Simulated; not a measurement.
**Single-point calculation of TiCuNi2**

The run: single-point calculation of TiCuNi2 (P-3m1, 4 atoms in the cell). Method and program: DFT PBE, scalar-relativistic, plane waves, PAW, spin-polarised.

The structure was made by a generator, so it may or may not be a known phase. Figures and captions count atoms from 1; the log counts them from 0 in places.

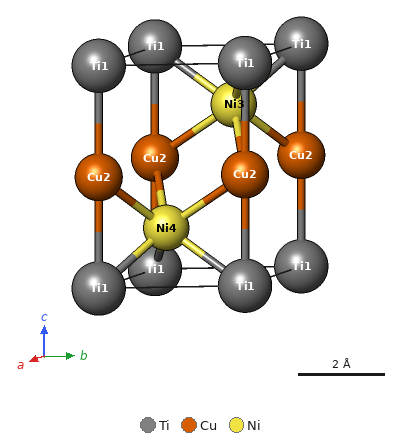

Figure 1. The structure (ball-and-stick view of the cell of the calculation, seen slightly off an axis; atoms are numbered from 1 in the order of the input).

**Summary**

```tsv
quantity	value
outcome	converged
space group (tolerance 0.01 Å)	P-3m1 (164)
electrons treated	67
free energy	−20803.2475 eV
Fermi energy	14.987 eV
gap on the k-point mesh	none (metallic)
net moment of the cell	0.00 μB
integrated absolute moment	0.00 μB
pressure	8.07 GPa
largest force (length of the vector)	0.890 eV/Å
hardware	4 threads of Arm Neoverse V1, 24 GiB of memory available, shared host
wall time	6.5 s (CPU time 25 s)
peak memory	0.43 GiB
```

Warnings of the run: some starting moments were not kept.

**Input file**
```yaml
crystal:
  lattice:
    - [3.45342978, 0.0, 0.0]
    - [-1.72671489, 2.99075792, 0.0]
    - [0.0, 0.0, 5.26057252]
  atoms:
    - { symbol: Ti, position: [0.0, 0.0, 0.0] }
    - { symbol: Cu, position: [0.0, 0.0, 0.5] }
    - { symbol: Ni, position: [0.33333333, 0.66666667, 0.76065285], spin: -2.0 }
    - { symbol: Ni, position: [0.66666667, 0.33333333, 0.23934715], spin: 2.0 }
basis:
  ecutwfc: 420
kpoints:
  mp_grid: { grid: [6, 6, 4] }
hamiltonian:
  xc: pbe
scf:
  occupations: { method: gaussian, width: 0.1 }
  lower_state_search: "off"
output:
  forces: true
  stress: true
  eigenvalues: true
  populations: true
magnetization:
  spin_polarized: true
```

Run as:
```bash
dft run input.yaml --threads 4 --pin off --max-ram 8192MiB --backend cpu --events-out ev --progress --plain --runs-dir out
```

**The program's output**
```
Engine: dft, aarch64-unknown-linux-gnu
Pseudopotentials: kind: paw
Pseudopotential: Ti, paw, valence charge 12, recommended cutoff 420 eV (normal), Ti.paw
Pseudopotential: Cu, paw, valence charge 19, recommended cutoff 420 eV (normal), Cu.paw
Pseudopotential: Ni, paw, valence charge 18, recommended cutoff 420 eV (normal), Ni.paw
Functional definition: PBE
  parameter kappa = 0.804
  parameter beta = 0.06672455060314922
  exchange = pbe_x(kappa = kappa, mu = beta*pi^2/3)
  correlation = pbe_c(beta = beta)
Crystal: 4 atoms, lattice volume = 54.333 Å³
Basis set: ecut = 420 eV, 1085 PW (Γ), exchange–correlation on 48×48×72 points (8 copies of the dense FFT grid, shifted against one another)
Bands: 43, of which v1, the nominal top of the filled ones, is band 34 counted from 1 (33 counted from 0)
Symmetry: 6 space group operations
Space group: P3m1 (ITA 156), of the structure as read, at distance tolerance 3.8e-5 Å
Magnetic group: BNS 164.87 (UNI 1317), of the structure as read, at distance tolerance 3.8e-5 Å
k-points: 24 of 144 (time reversal used)
Non-local potential: Ti, projectors of the file, l = 0: 3, l = 1: 2, l = 2: 3, l = 3: 1
Non-local potential: Cu, projectors of the file, l = 0: 3, l = 1: 2, l = 2: 3, l = 3: 1
Non-local potential: Ni, projectors of the file, l = 0: 3, l = 1: 2, l = 2: 3, l = 3: 1
PAW form: soft (Blöchl's): semilocal exchange-correlation on the pseudo side does not see the compensation charge
PAW one-centre angular grid: Ti, 590 points (default); XC on 64 Gauss nodes
PAW one-centre angular grid: Cu, 590 points (default); XC on 64 Gauss nodes
PAW one-centre angular grid: Ni, 590 points (default); XC on 64 Gauss nodes
Initial density: superposition of atomic densities (chi_scale 0.1, normalization cell)
Starting moments: Σ|m| = 4 μB on 2 of 4 sites
Starting magnetic order: antiferromagnet; an inversion exchanges its spin sublattices: spin-degenerate at every k-point
Initial wavefunctions: pseudopotential atomic-orbital guess
Functional: x = pbe(κ = 0.804, μ = 0.2195149727645171), c = pbe(β = 0.06672455060314922)
SCF iter   1: F=—  HF=-20811.048520 eV  |F-HF|=—  |Δ(HF+E_count)|=         —  Δρ=3.97e-1 (↑3.97e-1 ↓3.97e-1)  dr2=2.89e2  dr2_m=1.16e1  M=-0.000 μB ∫|m|=0.623 μB  β_m=0.30  ethr=3.10e-3  ⟨swp⟩=5.5  Hψ=6592  notcnv=0  defer=3
preconditioner: auto → Kerker (q_TF=auto, 2.825 Å⁻¹)  [metal: Δε(μ)=0.028 eV  Ē_g=6.866 eV  σ=0.100 eV  W_gap=0.15  n_scr=22 (ndim 8)  ℏωp=29.8 eV  f_vac=0.000  D(μ)=6.27/eV (n_scr^D=96)]
spin=Collinear: Kerker preconditioning applied to the charge; magnetization (m = ρ↑ − ρ↓) channel mixes plain (no charge-response kernel on spin).
SCF iter   2: F=—  HF=-20818.910037 eV  |F-HF|=—  |Δ(HF+E_count)|=    7.86e0  Δρ=2.14e-1 (↑2.14e-1 ↓2.14e-1)  dr2=4.43e1  dr2_m=3.79e0  M=0.000 μB ∫|m|=2.156 μB  β_m=0.30  ethr=3.10e-3  ⟨swp⟩=4.0  Hψ=7401  notcnv=0  defer=104
Mixer restart at iter 2: flushing history
spin-set hold released at iteration 2 (the charge has settled, or the pull on large starting moments outlasts its swing): the magnetisation degrees of freedom join the quasi-Newton model from the next iteration; the mixer history was flushed
SCF iter   3: F=—  HF=-20803.340206 eV  |F-HF|=—  |Δ(HF+E_count)|=    1.56e1  Δρ=1.36e-1 (↑1.36e-1 ↓1.36e-1)  dr2=1.06e1  dr2_m=6.51e0  M=-0.000 μB ∫|m|=0.975 μB  β_m=0.32  ethr=3.10e-3  ⟨swp⟩=3.9  Hψ=5770  notcnv=0  defer=132
SCF iter   4: F=—  HF=-20803.061862 eV  |F-HF|=—  |Δ(HF+E_count)|=   2.78e-1  Δρ=7.34e-2 (↑7.34e-2 ↓7.34e-2)  dr2=3.05e0  dr2_m=1.60e0  M=0.000 μB ∫|m|=1.488 μB  β_m=0.35  ethr=3.10e-3  ⟨swp⟩=3.0  Hψ=3979  notcnv=0  defer=130
SCF iter   5: F=—  HF=-20803.172911 eV  |F-HF|=—  |Δ(HF+E_count)|=   1.11e-1  Δρ=6.78e-2 (↑6.78e-2 ↓6.78e-2)  dr2=2.05e0  dr2_m=1.76e0  M=-0.000 μB ∫|m|=0.874 μB  β_m=0.46  ethr=3.10e-3  ⟨swp⟩=2.3  Hψ=3373  notcnv=0  defer=130
SCF iter   6: F=—  HF=-20803.211233 eV  |F-HF|=—  |Δ(HF+E_count)|=   3.83e-2  Δρ=2.18e-2 (↑2.18e-2 ↓2.18e-2)  dr2=1.43e-1  dr2_m=2.02e-1  M=0.000 μB ∫|m|=0.598 μB  β_m=0.69  ethr=3.06e-3  ⟨swp⟩=2.2  Hψ=2576  notcnv=0  defer=130
SCF iter   7: F=—  HF=-20803.260291 eV  |F-HF|=—  |Δ(HF+E_count)|=   4.91e-2  Δρ=1.14e-2 (↑1.14e-2 ↓1.14e-2)  dr2=1.62e-1  dr2_m=1.02e-3  M=-0.000 μB ∫|m|=0.102 μB  β_m=0.72  ethr=2.13e-4  ⟨swp⟩=2.0  Hψ=3494  notcnv=0  defer=130
SCF iter   8: F=—  HF=-20803.249723 eV  |F-HF|=—  |Δ(HF+E_count)|=   1.06e-2  Δρ=5.27e-3 (↑5.27e-3 ↓4.96e-3)  dr2=3.36e-2  dr2_m=1.02e-3  M=0.000 μB ∫|m|=0.091 μB  β_m=0.86  ethr=2.13e-4  ⟨swp⟩=2.0  Hψ=2962  notcnv=0  defer=130
SCF iter   9: F=—  HF=-20803.255018 eV  |F-HF|=—  |Δ(HF+E_count)|=   5.30e-3  Δρ=9.01e-3 (↑8.18e-3 ↓9.01e-3)  dr2=1.31e-1  dr2_m=1.14e-4  M=-0.001 μB ∫|m|=0.029 μB  β_m=0.53  ethr=5.01e-5  ⟨swp⟩=2.0  Hψ=3019  notcnv=0  defer=130  recentre
SCF iter  10: F=—  HF=-20803.247021 eV  |F-HF|=—  |Δ(HF+E_count)|=   8.00e-3  Δρ=1.31e-3 (↑1.31e-3 ↓8.62e-4)  dr2=2.09e-3  dr2_m=9.58e-5  M=0.000 μB ∫|m|=0.031 μB  β_m=0.59  ethr=5.01e-5  ⟨swp⟩=2.0  Hψ=2706  notcnv=0  defer=130
SCF iter  11: F=—  HF=-20803.247409 eV  |F-HF|=—  |Δ(HF+E_count)|=   3.88e-4  Δρ=7.14e-4 (↑7.14e-4 ↓6.78e-4)  dr2=5.28e-4  dr2_m=9.95e-5  M=0.000 μB ∫|m|=0.029 μB  β_m=0.79  ethr=3.11e-6  ⟨swp⟩=2.0  Hψ=2730  notcnv=0  defer=130
SCF iter  12: F=—  HF=-20803.247588 eV  |F-HF|=—  |Δ(HF+E_count)|=   1.80e-4  Δρ=6.67e-4 (↑6.67e-4 ↓6.59e-4)  dr2=7.05e-4  dr2_m=1.76e-5  M=0.000 μB ∫|m|=0.003 μB  β_m=0.70  ethr=7.88e-7  ⟨swp⟩=2.0  Hψ=2807  notcnv=0  defer=130
SCF iter  13: F=—  HF=-20803.247541 eV  |F-HF|=—  |Δ(HF+E_count)|=   4.71e-5  Δρ=2.06e-4 (↑2.06e-4 ↓2.06e-4)  dr2=8.59e-5  dr2_m=4.52e-7  M=0.000 μB ∫|m|=0.002 μB  β_m=0.65  ethr=7.88e-7  ⟨swp⟩=1.2  Hψ=1991  notcnv=0  defer=130
SCF iter  14: F=—  HF=-20803.247546 eV  |F-HF|=—  |Δ(HF+E_count)|=   5.15e-6  Δρ=1.69e-4 (↑1.64e-4 ↓1.69e-4)  dr2=4.11e-5  dr2_m=2.55e-7  M=-0.000 μB ∫|m|=0.002 μB  β_m=0.56  ethr=1.28e-7  ⟨swp⟩=2.0  Hψ=2550  notcnv=0  defer=130
SCF iter  15: F=—  HF=-20803.247543 eV  |F-HF|=—  |Δ(HF+E_count)|=   3.73e-6  Δρ=5.44e-5 (↑5.42e-5 ↓5.44e-5)  dr2=4.08e-6  dr2_m=5.88e-8  M=-0.000 μB ∫|m|=0.001 μB  β_m=0.68  ethr=6.13e-8  ⟨swp⟩=1.3  Hψ=2003  notcnv=0  defer=130
SCF iter  16: F=—  HF=-20803.247542 eV  |F-HF|=—  |Δ(HF+E_count)|=   3.91e-7  Δρ=1.08e-5 (↑1.04e-5 ↓1.08e-5)  dr2=2.09e-7  dr2_m=1.76e-9  M=-0.000 μB ∫|m|=0.000 μB  β_m=0.84  ethr=6.08e-9  ⟨swp⟩=2.0  Hψ=2543  notcnv=0  defer=130
SCF iter  17: F=—  HF=-20803.247542 eV  |F-HF|=—  |Δ(HF+E_count)|=  4.00e-10  Δρ=1.21e-5 (↑1.21e-5 ↓1.19e-5)  dr2=2.50e-7  dr2_m=5.72e-10  M=-0.000 μB ∫|m|=0.000 μB  β_m=0.84  ethr=1.49e-10  ⟨swp⟩=10.1  Hψ=8875  notcnv=0
SCF iter  18: F=-20803.247542 eV  HF=-20803.247542 eV  |F-HF|=1.36e-8  |Δ(HF+E_count)|=   2.03e-8  Δρ=2.19e-6 (↑2.19e-6 ↓2.06e-6)  dr2=1.49e-8  dr2_m=1.27e-11  M=-0.000 μB ∫|m|=0.000 μB  ethr=1.49e-10  ⟨swp⟩=2.9  Hψ=6965  notcnv=0
WARN: the starting moments were not kept: the SCF closed with an absolute magnetisation of 1.0e-5 μB, where they sum to 4 μB in size (2 sites). That is at most 0.1 of that sum. Measured as dr2_m measures the in/out step, that magnetisation stands 4.5e-11 eV from none, at or under the dr2_threshold of 1.0e-7 eV: it is no larger than a step whose dr2_m would equal this threshold. The system may hold no moment; this SCF shows only that its start led to no more than that. To try another start: raise the starting moments (crystal.atoms[].spin, magnetization.per_species, magnetization.initial_magnetization, or on a non-collinear deck that types none of these the spinor_matrix: blocks that start its atoms; where the total moment is fixed, keep their sum and leave initial_magnetization as it is; typed ones take the place of any that the run laid by itself, positive ones on a crystal's lanthanoids without a Hubbard term where scf.initial_density.shell_occupations: [] is typed) or, if the notice of its spin-set hold's release reads "site moments contracting" or "site moments show no strong build", lengthen the hold (scf.mixing.spin_hold: { on: { confirm: 4 } }). Each may lead to a state that holds a moment. A second SCF, from the converged charge density, with the starting moments and any scf.initial_density.shell_occupations laid on it anew, would have followed, and was not run: the deck does not ask for one (magnetization.retry_lost_moments is false, the default). To let it run, set magnetization.retry_lost_moments: true and run the deck again, where that key's refused combinations let it; where memory then withholds it, that run's warning says so.
SCF 1 converged in 18 iterations: F = -20803.247542 eV  dr2 = 1.49e-8
  greatest PAW one-centre occupation: 1.001 electrons in one spin orbital (limit 2), on the Ni atom at site 2 (counted from 0), in its partial waves of l = 1
```

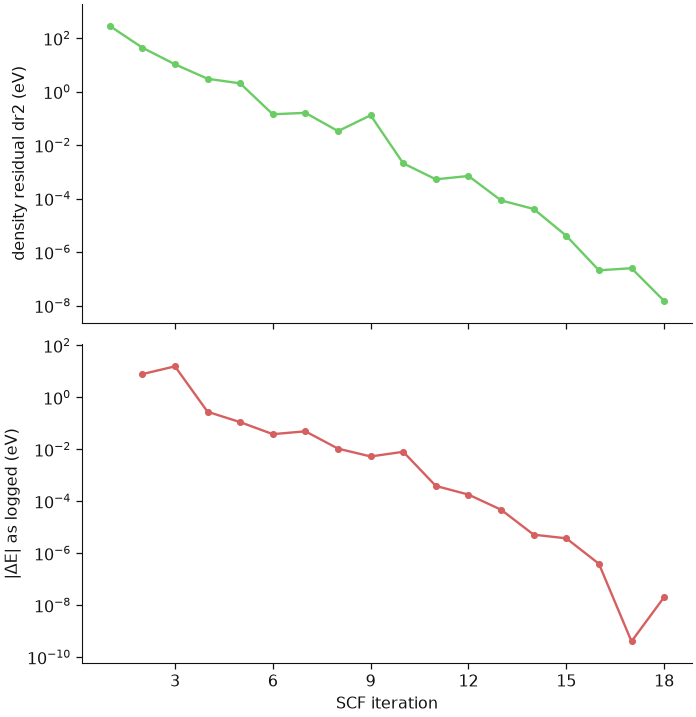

Figure 2. Convergence of the self-consistent field: density residual dr2 and size of the energy change against the SCF iteration. The residual comes down, with one marked jump up, by a factor of about 4, at step 9.

```
SCF converged after 18 iterations
Magnetization: -0.0000 μB (33.5000 up, 33.5000 down)
Absolute magnetization: 0.0000 μB (∫|ρ↑−ρ↓|, with the PAW one-centre terms)
Spin contamination: 0.0000 ħ² per cell (⟨S²⟩ above its minimum at these occupations)
Per-site moments (μB) at R_I (Å): [(-1.5316555032243423e-7, 0.972724757719599), (-1.767022502626906e-8, 0.9981763471380772), (2.345181115192267e-6, 0.972724757719599), (-2.1648399450407605e-6, 0.972724757719599)]
Free energy (F): -20803.247542 eV
Harris-Foulkes:  -20803.247542 eV  (|F-HF|=1.36e-8)
Internal energy: -20803.234937 eV  (E = F + TS)
E sigma→0 (E₀):  -20803.241240 eV
Entropy (-TS):   -0.012605 eV (-3.151 meV/atom)
Fermi energy:    14.986812 eV
--- Per-component energies (eV) ---
  E_band       = -1226.644740
  E_kinetic    = 1144.983111
  E_local      = -13284.161945  (includes V_loc(G=0)·N_el)
  E_nonlocal   = 1673.010893
  E_hartree    = 5689.849103
  E_xc         = -356.869308
  E_vxc        = -456.488398  (∫ρ·V_xc dr)
  E_paw        = -5975.350893  (= ΣΔE_a)
  E_vpaw       = -1683.688112  (= ΣTr[D̂ρ^β])
  E_aug_tail   = 0.001402  (compensation charges beyond the density's cutoff)
  E_ewald      = -9694.697299
  E_smearing   = -0.012605  (= −TS)
  E_closure    = 0.000000  (closes the sum)
  Σ components = -20803.247542   (vs F -20803.247542, Δ=0.00e0)
--- Forces (eV/Å), atoms counted from 1 ---
  atom   1  Ti     0.00000000    -0.00000000     0.00001871
  atom   2  Cu    -0.00000000    -0.00000000    -0.00000979
  atom   3  Ni     0.00000000     0.00000000    -0.88988928
  atom   4  Ni     0.00000000    -0.00000000     0.88991373
  max |Σ_I F_I| component: 3.34e-5 eV/Å
--- Stress (GPa, compression-positive) ---
        6.049057      -0.000000       0.000000
       -0.000000       6.049057       0.000000
        0.000000       0.000000      12.124148
  P = ⅓ Tr σ = 8.0741 GPa (80.741 kbar)
--- Band table (eV; the first three rows and the last of 48) ---
  k-point 0 ↑: bands = ["-97.7826", "-88.3268", "-88.3262", "-55.2365", "-55.1091", "-55.1091", "-48.7678", "-48.7678", "-48.7661", "-48.7661", "-48.6927", "-48.6825", "-41.9543", "-18.3360", "-18.1876", "-18.1876", "7.1110", "10.9744", "11.0783", "11.0783", "11.3736", "11.3921", "11.3921", "11.6811", "12.6362", "12.6362", "12.7724", "12.7724", "13.3286", "13.3286", "13.3602", "13.3602", "13.8691", "14.9187", "16.5686", "16.5686", "17.2983", "17.2983", "18.4315", "24.3335", "24.3335", "26.4670", "26.8608"]
  k-point 1 ↑: bands = ["-97.7826", "-88.3267", "-88.3262", "-55.2365", "-55.1091", "-55.1091", "-48.7676", "-48.7676", "-48.7664", "-48.7664", "-48.6916", "-48.6836", "-41.9542", "-18.3376", "-18.1877", "-18.1877", "7.4846", "10.2003", "11.1123", "11.1864", "11.1864", "11.4820", "11.4820", "11.9288", "12.3594", "12.3594", "12.4420", "12.4420", "13.3959", "13.3959", "13.5980", "13.7670", "13.7670", "15.4541", "16.4806", "16.4806", "17.2848", "17.2848", "19.4119", "24.7548", "24.7548", "25.5831", "26.5330"]
  k-point 2 ↑: bands = ["-97.7825", "-88.3266", "-88.3263", "-55.2365", "-55.1091", "-55.1091", "-48.7671", "-48.7671", "-48.7669", "-48.7669", "-48.6902", "-48.6851", "-41.9541", "-18.3391", "-18.1877", "-18.1877", "8.2942", "8.9363", "11.2684", "11.3322", "11.3322", "11.6372", "11.6372", "11.9202", "12.0777", "12.0777", "12.1589", "12.1589", "13.4618", "13.4796", "13.4796", "14.0216", "14.0216", "15.6592", "16.3819", "16.3819", "17.2731", "17.2731", "21.7057", "22.7318", "25.5532", "25.5532", "25.9321"]
  k-point 23 ↓: bands = ["-97.7825", "-88.3263", "-88.3262", "-55.2366", "-55.1103", "-55.1103", "-48.7726", "-48.7692", "-48.7691", "-48.7690", "-48.6860", "-48.6860", "-41.9428", "-18.3223", "-18.2562", "-18.2562", "11.2867", "11.4093", "11.4093", "11.4598", "11.4599", "11.9821", "11.9821", "12.0826", "12.1561", "12.5914", "12.8855", "12.8855", "13.1062", "13.1063", "13.3938", "13.8659", "13.8659", "15.1971", "15.1971", "15.4016", "15.8505", "18.0105", "18.1916", "18.1916", "18.8430", "18.8430", "26.3484"]
--- Löwdin populations: 4 sites ---
  site symbol       q [e]    m [muB]
     0     Ti     11.8737    -0.0000
     1     Cu     18.8240    -0.0000
     2     Ni     17.8566     0.0000
     3     Ni     17.8566    -0.0000
  spilling = 0.008792 (of n_electrons = 67.000000)
```

**File populations.tsv**
```
# site	symbol	l	j	q_up	q_dn
# orbitals = lowdin
# n_electrons = 67.000000
# spilling = 0.008792
0	Ti	0_3S	-	0.962196	0.962196
0	Ti	0_4S	-	0.488442	0.488442
0	Ti	1_3P	-	2.994811	2.994811
0	Ti	2_3D	-	1.491417	1.491417
1	Cu	0_3S	-	0.997840	0.997840
1	Cu	0_4S	-	0.553724	0.553724
1	Cu	1_3P	-	2.998966	2.998966
1	Cu	2_3D	-	4.861492	4.861492
2	Ni	0_3S	-	0.995843	0.995843
2	Ni	0_4S	-	0.475657	0.475657
2	Ni	1_3P	-	2.996859	2.996859
2	Ni	2_3D	-	4.459923	4.459921
3	Ni	0_3S	-	0.995843	0.995843
3	Ni	0_4S	-	0.475658	0.475658
3	Ni	1_3P	-	2.996859	2.996859
3	Ni	2_3D	-	4.459931	4.459934
```

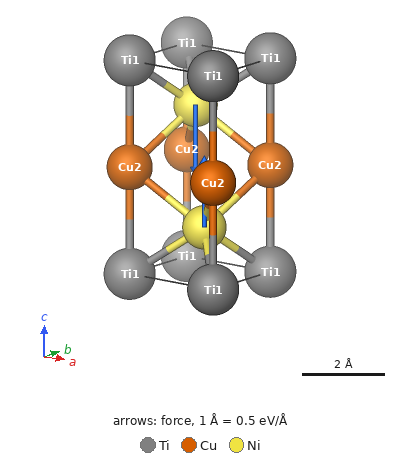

Figure 3. Forces on the atoms as blue arrows (ball-and-stick view of the cell of the calculation, seen slightly off an axis; atoms are numbered from 1 in the order of the input). The largest act on Ni3, Ni4 (0.89 eV/Å). The geometry is not a stationary point of this energy.
